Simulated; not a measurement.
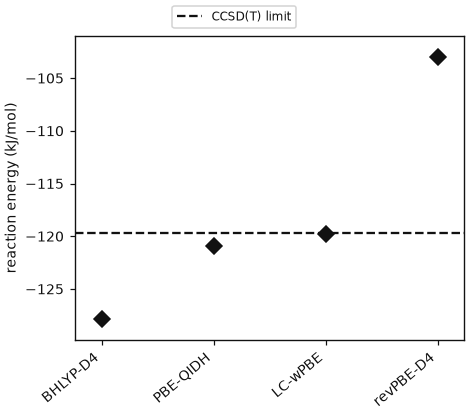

Electronic reaction energy of CH₈B₂Si (BB[SiH2]C) + H₂O (O) → CH₇BOSi (C[SiH2]BO) + BH₃ (B) (SMILES in brackets) at several levels (functionals in def2-TZVPP unless a basis is named), isolated molecules at PBE0-D4 triple-zeta geometries, minima by their frequencies, no zero-point or thermal terms. The line is frozen-core CCSD(T) at the basis limit (MP2 extrapolated from triple and quadruple zeta, plus CCSD(T) less MP2 in a smaller set). PBE-QIDH holds a correlation term that converges slowly with the basis, so part of the distance to the limit is basis error. No dispersion term is added to PBE-QIDH and LC-wPBE. The limit lies 6.4 kJ/mol from CCSD(T)/def2-TZVPP, so the line itself is uncertain by a part of that.

**What do zero-point energy and temperature add?**

Zero-point change 2.6 kJ/mol; at 298.15 K and 1 bar the CCSD(T) limit plus thermal terms gives an enthalpy of reaction of −119.5 and a free energy of −113.9 kJ/mol (harmonic PBE0-D4 modes, ideal gas).

**Give the values.**

```
        level  kJ/mol  less CCSD(T) limit
     BHLYP-D4  −127.9                −8.1
     PBE-QIDH  −120.9                −1.2
      LC-wPBE  −119.8                 0.0
    revPBE-D4  −103.0                16.7
CCSD(T) limit  −119.7                 0.0
```

Note: one conformer of each flexible molecule.
